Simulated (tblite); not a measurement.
# Geometry relaxation, with input and output: C$_{3}$H$_{7}$S$_{3}$Si (part 4 of 4)

The same run, continued: C$_{3}$H$_{7}$S$_{3}$Si, multiplicity 2; GFN2-xTB geometry optimisation, gas phase (tblite 0.8.0). It belongs to a series of runs on one base structure; here: H removed from sp3 C.

Geometry of the input (Å):
```
Si 2.2744  1.0323  1.3143
S  0.2804  0.2329  1.4025
C  -0.3345  0.4832  -0.2617
C  -1.8375  0.4747  -0.2333
S  -2.6877  -0.9007  -0.8511
C  -1.2199  -1.9195  -1.1384
S  0.2072  -0.8259  -1.3951
H  2.8391  1.0982  2.6889
H  3.1161  0.1782  0.4487
H  2.1699  2.4017  0.7513
H  -0.0167  1.4516  -0.6604
H  -2.3940  1.3053  0.1764
H  -1.0418  -2.5518  -0.2526
H  -1.3556  -2.5604  -2.0120
```

### Trajectory as extended XYZ, continued
```
14
Properties=species:S:1:pos:R:3:forces:R:3 step=74 energy=-582.90986
Si    2.2377    0.9440    1.2833   -0.0240  -0.0140  -0.0070
S     0.2612    0.1387    1.4047    0.0060   0.0120  -0.0080
C    -0.4145    0.5496   -0.3631    0.0000  -0.0020  -0.0110
C    -1.8527    0.5452   -0.3833    0.0100   0.0010  -0.0050
S    -2.6372   -0.9435   -0.6821   -0.0240   0.0110   0.0110
C    -1.0991   -1.8646   -1.0250    0.0070  -0.0150   0.0070
S     0.1654   -0.6899   -1.5527    0.0230   0.0180   0.0130
H     2.7325    0.8300    2.6417   -0.0040  -0.0120  -0.0030
H     2.9775    0.1502    0.3124    0.0200   0.0030  -0.0080
H     2.0935    2.3253    0.8354    0.0000   0.0090  -0.0050
H     0.0333    1.5090   -0.6060   -0.0140   0.0120   0.0180
H    -2.4431    1.3467    0.0146    0.0060  -0.0030  -0.0080
H    -0.7791   -2.3402   -0.0990   -0.0090  -0.0210   0.0290
H    -1.2763   -2.6006   -1.8031    0.0030   0.0030  -0.0240
14
Properties=species:S:1:pos:R:3:forces:R:3 step=75 energy=-582.91004
Si    2.2357    0.9414    1.2815   -0.0070  -0.0070  -0.0080
S     0.2574    0.1433    1.4066   -0.0070   0.0100  -0.0040
C    -0.4162    0.5520   -0.3623    0.0010   0.0010  -0.0130
C    -1.8542    0.5456   -0.3868    0.0080   0.0020   0.0010
S    -2.6363   -0.9446   -0.6837   -0.0060   0.0020   0.0060
C    -1.0945   -1.8633   -1.0222   -0.0120  -0.0180   0.0140
S     0.1682   -0.6872   -1.5496    0.0240   0.0100   0.0080
H     2.7370    0.8190    2.6370   -0.0080  -0.0140  -0.0060
H     2.9674    0.1479    0.3039    0.0190   0.0080  -0.0060
H     2.0967    2.3262    0.8421   -0.0010   0.0020  -0.0060
H     0.0300    1.5122   -0.6050   -0.0110   0.0130   0.0180
H    -2.4461    1.3471    0.0086    0.0010   0.0010  -0.0070
H    -0.7764   -2.3370   -0.0949   -0.0040  -0.0160   0.0390
H    -1.2692   -2.6028   -1.7973    0.0030   0.0070  -0.0370
14
Properties=species:S:1:pos:R:3:forces:R:3 step=77 energy=-582.91046
Si    2.2322    0.9391    1.2779    0.0280   0.0100  -0.0070
S     0.2506    0.1549    1.4139   -0.0260   0.0010   0.0060
C    -0.4179    0.5547   -0.3588    0.0000   0.0120  -0.0070
C    -1.8554    0.5453   -0.3914   -0.0040   0.0020   0.0080
S    -2.6356   -0.9457   -0.6871    0.0370  -0.0190  -0.0050
C    -1.0893   -1.8635   -1.0191   -0.0260  -0.0140   0.0190
S     0.1768   -0.6853   -1.5381    0.0010  -0.0240   0.0020
H     2.7469    0.8061    2.6276   -0.0140  -0.0170  -0.0080
H     2.9503    0.1443    0.2904    0.0120   0.0170  -0.0010
H     2.1028    2.3295    0.8505   -0.0020  -0.0160  -0.0080
H     0.0247    1.5165   -0.6008   -0.0010   0.0160   0.0100
H    -2.4494    1.3472   -0.0008   -0.0080   0.0100  -0.0030
H    -0.7782   -2.3404   -0.0905    0.0000   0.0020   0.0290
H    -1.2591   -2.6027   -1.7959    0.0040   0.0190  -0.0360
14
Properties=species:S:1:pos:R:3:forces:R:3 step=79 energy=-582.91096
Si    2.2304    0.9379    1.2733    0.0200   0.0080   0.0020
S     0.2431    0.1676    1.4222   -0.0060   0.0050   0.0080
C    -0.4197    0.5574   -0.3547   -0.0010   0.0150   0.0090
C    -1.8566    0.5445   -0.3948   -0.0090   0.0020   0.0070
S    -2.6336   -0.9480   -0.6917    0.0360  -0.0140  -0.0040
C    -1.0859   -1.8655   -1.0148    0.0060  -0.0100   0.0040
S     0.1860   -0.6857   -1.5246   -0.0280  -0.0430   0.0120
H     2.7555    0.7934    2.6176   -0.0140  -0.0180  -0.0020
H     2.9352    0.1420    0.2770    0.0050   0.0210  -0.0010
H     2.1098    2.3330    0.8576   -0.0040  -0.0230  -0.0120
H     0.0195    1.5213   -0.5945    0.0070   0.0110  -0.0080
H    -2.4530    1.3479   -0.0109   -0.0140   0.0060  -0.0030
H    -0.7820   -2.3465   -0.0847   -0.0030   0.0150  -0.0110
H    -1.2493   -2.5995   -1.7991    0.0050   0.0260   0.0010
14
Properties=species:S:1:pos:R:3:forces:R:3 step=80 energy=-582.91117
Si    2.2302    0.9367    1.2711    0.0000  -0.0020   0.0070
S     0.2401    0.1717    1.4240    0.0090   0.0100   0.0060
C    -0.4210    0.5594   -0.3538    0.0000   0.0100   0.0130
C    -1.8578    0.5445   -0.3962   -0.0050   0.0030   0.0050
S    -2.6317   -0.9495   -0.6935    0.0110  -0.0030   0.0010
C    -1.0838   -1.8660   -1.0119    0.0200  -0.0020  -0.0050
S     0.1881   -0.6857   -1.5207   -0.0230  -0.0280   0.0160
H     2.7571    0.7853    2.6135   -0.0090  -0.0180   0.0070
H     2.9303    0.1420    0.2711    0.0060   0.0180  -0.0060
H     2.1125    2.3333    0.8611   -0.0050  -0.0160  -0.0160
H     0.0168    1.5244   -0.5921    0.0080   0.0030  -0.0160
H    -2.4555    1.3487   -0.0160   -0.0150   0.0000  -0.0040
H    -0.7817   -2.3461   -0.0807   -0.0020   0.0090  -0.0180
H    -1.2444   -2.5986   -1.7982    0.0030   0.0150   0.0100
14
Properties=species:S:1:pos:R:3:forces:R:3 step=82 energy=-582.91142
Si    2.2289    0.9314    1.2681   -0.0130  -0.0110   0.0080
S     0.2348    0.1760    1.4232    0.0120   0.0130   0.0010
C    -0.4244    0.5651   -0.3546    0.0030  -0.0020   0.0090
C    -1.8612    0.5458   -0.4006    0.0020   0.0000   0.0060
S    -2.6279   -0.9528   -0.6951   -0.0230   0.0130   0.0080
C    -1.0765   -1.8647   -1.0049    0.0100   0.0110  -0.0040
S     0.1885   -0.6824   -1.5196    0.0110   0.0160   0.0140
H     2.7574    0.7628    2.6073   -0.0030  -0.0160   0.0150
H     2.9209    0.1425    0.2584    0.0090   0.0110  -0.0110
H     2.1169    2.3311    0.8702   -0.0050  -0.0010  -0.0170
H     0.0115    1.5318   -0.5909    0.0060  -0.0130  -0.0220
H    -2.4627    1.3502   -0.0265   -0.0150  -0.0080  -0.0060
H    -0.7742   -2.3356   -0.0698    0.0050  -0.0090  -0.0080
H    -1.2328   -2.6014   -1.7874    0.0010  -0.0040   0.0060
14
Properties=species:S:1:pos:R:3:forces:R:3 step=83 energy=-582.91153
Si    2.2273    0.9278    1.2667   -0.0020  -0.0090   0.0060
S     0.2309    0.1800    1.4234    0.0040   0.0120   0.0000
C    -0.4264    0.5687   -0.3550    0.0000  -0.0060   0.0060
C    -1.8632    0.5467   -0.4037    0.0040  -0.0010   0.0080
S    -2.6261   -0.9542   -0.6966   -0.0200   0.0110   0.0080
C    -1.0714   -1.8633   -1.0009   -0.0060   0.0120   0.0000
S     0.1895   -0.6794   -1.5185    0.0230   0.0280   0.0100
H     2.7593    0.7480    2.6034   -0.0050  -0.0140   0.0080
H     2.9124    0.1421    0.2493    0.0060   0.0140  -0.0050
H     2.1199    2.3302    0.8766   -0.0030  -0.0040  -0.0140
H     0.0085    1.5359   -0.5915    0.0050  -0.0170  -0.0210
H    -2.4675    1.3504   -0.0325   -0.0120  -0.0090  -0.0060
H    -0.7690   -2.3286   -0.0631    0.0050  -0.0130  -0.0030
H    -1.2248   -2.6042   -1.7799    0.0010  -0.0050   0.0030
14
Properties=species:S:1:pos:R:3:forces:R:3 step=85 energy=-582.91185
Si    2.2242    0.9219    1.2644    0.0240   0.0070  -0.0030
S     0.2243    0.1903    1.4269   -0.0240   0.0010   0.0030
C    -0.4290    0.5745   -0.3532   -0.0020  -0.0070   0.0000
C    -1.8657    0.5480   -0.4078   -0.0020  -0.0010   0.0080
S    -2.6234   -0.9559   -0.6975    0.0040  -0.0070   0.0020
C    -1.0633   -1.8613   -0.9946   -0.0320   0.0160   0.0070
S     0.1947   -0.6750   -1.5109    0.0260   0.0250  -0.0040
H     2.7622    0.7231    2.5960   -0.0040  -0.0090   0.0040
H     2.8979    0.1440    0.2333    0.0050   0.0070   0.0010
H     2.1243    2.3276    0.8837    0.0000  -0.0010  -0.0050
H     0.0046    1.5414   -0.5932    0.0020  -0.0120  -0.0100
H    -2.4762    1.3502   -0.0438   -0.0030   0.0000  -0.0030
H    -0.7632   -2.3229   -0.0547    0.0080  -0.0140   0.0080
H    -1.2121   -2.6057   -1.7709   -0.0010  -0.0050  -0.0060
14
Properties=species:S:1:pos:R:3:forces:R:3 step=86 energy=-582.91197
Si    2.2239    0.9207    1.2636    0.0190   0.0110  -0.0040
S     0.2225    0.1940    1.4288   -0.0230   0.0000   0.0040
C    -0.4295    0.5757   -0.3514   -0.0020  -0.0030   0.0000
C    -1.8661    0.5481   -0.4079   -0.0060  -0.0020   0.0050
S    -2.6229   -0.9563   -0.6971    0.0120  -0.0090   0.0000
C    -1.0622   -1.8608   -0.9930   -0.0210   0.0080   0.0050
S     0.1975   -0.6740   -1.5067    0.0110   0.0090  -0.0070
H     2.7620    0.7167    2.5943   -0.0010  -0.0060   0.0050
H     2.8955    0.1460    0.2291    0.0050  -0.0010  -0.0010
H     2.1251    2.3266    0.8834    0.0020   0.0020  -0.0010
H     0.0043    1.5419   -0.5937   -0.0010  -0.0060  -0.0040
H    -2.4788    1.3503   -0.0476    0.0020   0.0040  -0.0010
H    -0.7629   -2.3245   -0.0535    0.0040  -0.0070   0.0020
H    -1.2093   -2.6043   -1.7707   -0.0020  -0.0020  -0.0040
14
Properties=species:S:1:pos:R:3:forces:R:3 step=88 energy=-582.91204
Si    2.2253    0.9220    1.2636   -0.0020   0.0040   0.0000
S     0.2225    0.1949    1.4299   -0.0030   0.0060   0.0020
C    -0.4292    0.5748   -0.3500   -0.0010   0.0000   0.0010
C    -1.8660    0.5475   -0.4062   -0.0020   0.0000   0.0000
S    -2.6231   -0.9564   -0.6971    0.0030  -0.0030   0.0030
C    -1.0640   -1.8611   -0.9935    0.0040  -0.0030  -0.0020
S     0.1986   -0.6748   -1.5045   -0.0030  -0.0020  -0.0040
H     2.7613    0.7186    2.5953    0.0010  -0.0040   0.0030
H     2.8983    0.1471    0.2301    0.0040  -0.0030   0.0000
H     2.1250    2.3270    0.8808    0.0030   0.0040   0.0010
H     0.0049    1.5404   -0.5939   -0.0020   0.0000  -0.0010
H    -2.4786    1.3505   -0.0476    0.0020   0.0030   0.0000
H    -0.7649   -2.3284   -0.0554    0.0010   0.0000  -0.0040
H    -1.2107   -2.6022   -1.7737   -0.0040  -0.0010   0.0000
```

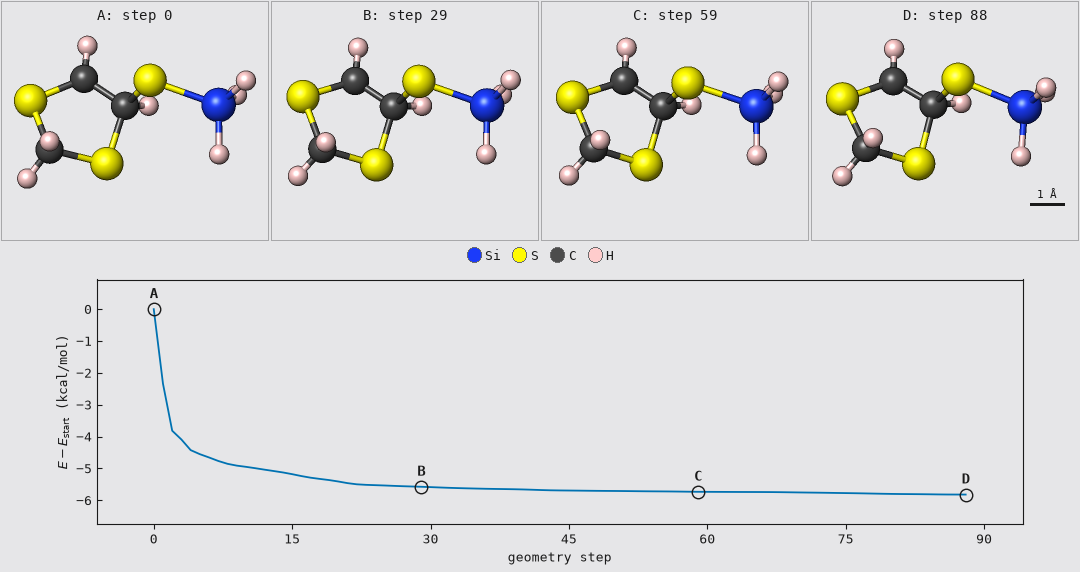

**Figure 1.** Frames of the relaxation (ball-and-stick view, seen at a tilt) above the curves, on which the letters mark them (steps are counted from 0).

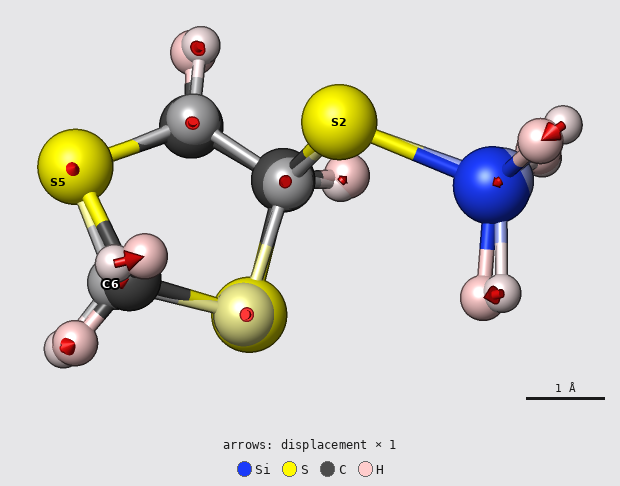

**Figure 2.** Start (faint) and end (solid) with the displacements as red arrows, at true length (ball-and-stick view, seen at a tilt). The two geometries are laid on each other by the best rigid fit. The energy falls by 5.82 kcal/mol in 88 geometry steps. Largest force component: 1.8 eV/Å at the start, 0.006 eV/Å at the end. The largest move after the best rigid fit is that of H13, 0.41 Å. Largest moves by element: H 0.41 Å, C 0.22 Å, S 0.19 Å, Si 0.13 Å. Distances before and after: S2–C3 1.792 → 1.933 Å, C3–C4 1.503 → 1.438 Å, Si1–H8 1.488 → 1.450 Å, Si1–H10 1.484 → 1.460 Å. Among the angles that change: S2–C3–H11 111.2° → 104.3°, C4–C3–H11 107.6° → 114.0°, S2–Si1–H8 109.3° → 103.1°. (Atoms are counted from 1 in the order of the input.)

### Summary

| quantity | value |
| --- | --- |
| outcome | converged |
| total energy | −582.9120 eV |
| wall time | 0.77 s |
| peak memory | 0.18 GiB |

Hardware: one thread of Arm Neoverse V1. The host was shared with other jobs.
